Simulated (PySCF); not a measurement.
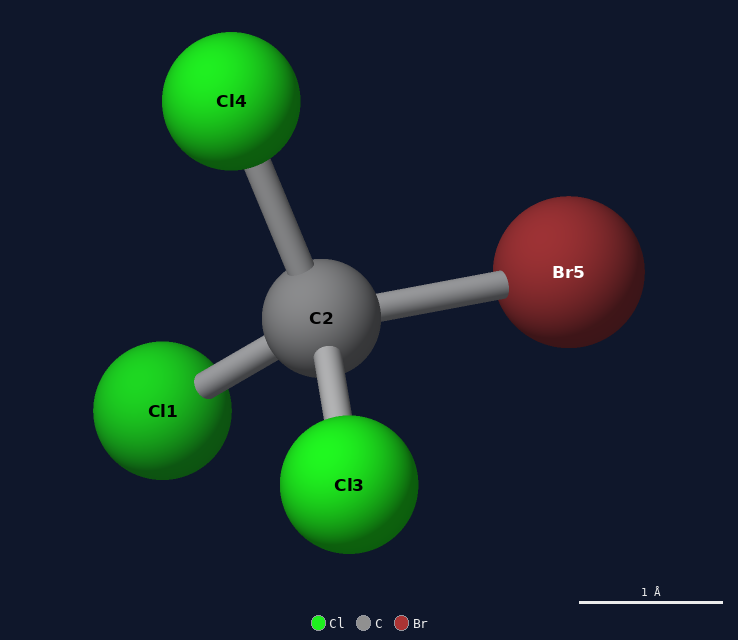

The view is orthographic, and the bar gives the scale. Computed geometry: PBE0-D3(BJ)/def2-SVP optimisation. No frequency run is at hand to confirm it as a minimum.

Give an XYZ file in the frame of the picture: x to the right, y up, z towards the viewer, origin at the mean of the atomic positions.

```xyz
5
CBrCl3
Cl  -1.15  -0.65  -1.19
C   -0.04  -0.01   0.02
Cl   0.16  -1.17   1.33
Cl  -0.67   1.51   0.66
Br   1.70   0.32  -0.81
```

Timing: the PBE0-D3(BJ)/def2-SVP geometry optimisation behind this (5 atoms in its input) needed 26 s of wall time on one thread (processor not recorded).
